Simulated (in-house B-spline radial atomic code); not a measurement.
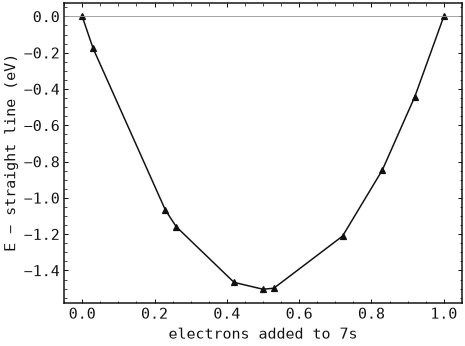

The occupation of the 7s shell is varied from Ts⁶⁺ ([Rn] 5f14 6d10 7s1 (high spin)) to Ts⁵⁺ ([Rn] 5f14 6d10 7s2), with spherical fractional occupations. The plot shows the total energy less the straight line between the end points. The values are computed.

Question: Was this Hartree-Fock or a semilocal functional, and how does the plot tell?

Answer: It was a semilocal functional (LDA, GGA or meta-GGA): scalar-relativistic (spin-free one-electron X2C) PW91, spin-polarised, spherical fractional occupations, Fermi nucleus, basis-set limit, computed with an in-house B-spline radial code. The curve is convex (below the straight line), with the largest deviation among the points computed, −1.50 eV, at 0.5. The end points differ by 77.6 eV, the energy to take the electron out. Convexity is the delocalisation error: fractional charges are too low in energy. For an s shell Hartree-Fock would as a rule bend the other way.

Time and hardware: 11 timed runs behind this took 0.26 to 0.47 s of wall time each (median 0.27 s), on one thread (processor not recorded).
